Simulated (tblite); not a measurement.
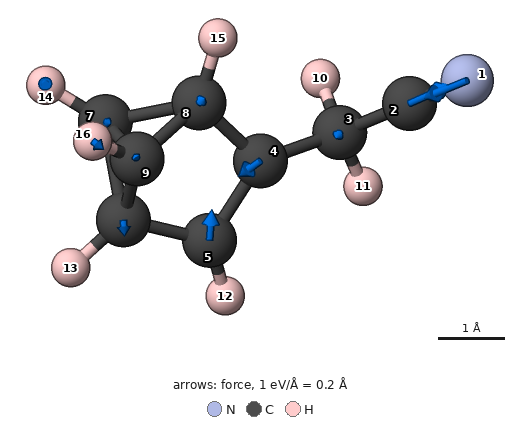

Starting geometry of C$_{8}$H$_{7}$N (charge +1, multiplicity 2) with the computed forces as blue arrows. The picture is a ball-and-stick view, seen at a tilt.

These are results of tblite 0.8.0, GFN2-xTB geometry optimisation, gas phase, not measurements. 

Is this structure relaxed? If not, where do the atoms go?

Answer. It isn't relaxed: the largest force vector, on the N atom, is 4.44 eV/Å. The final displacements have little in common with the starting forces (cosine between the two patterns 0.25). Over 43 geometry steps the energy falls by 102.8 kJ/mol. The atom that moves furthest after the best rigid fit is an H atom (0.79 Å). By element the largest moves are H 0.79 Å, N 0.46 Å, C 0.29 Å. Near-neighbour distances that change, for instance: C–C 1.499 → 1.418 Å, C–C 1.449 → 1.384 Å, C–N 1.174 → 1.137 Å, C–C 1.516 → 1.548 Å. Among the angles between lasting bonds that change: C–C–H 110.7° → 144.2°, C–C–H 110.7° → 142.2°, C–C–H 109.9° → 105.7°.

The GFN2-xTB geometry optimisation behind this (16 atoms in its input) needed 0.23 s of wall time on one thread of Arm Neoverse V2, with a peak memory of 0.18 GiB. The host was shared, so the time is rough.
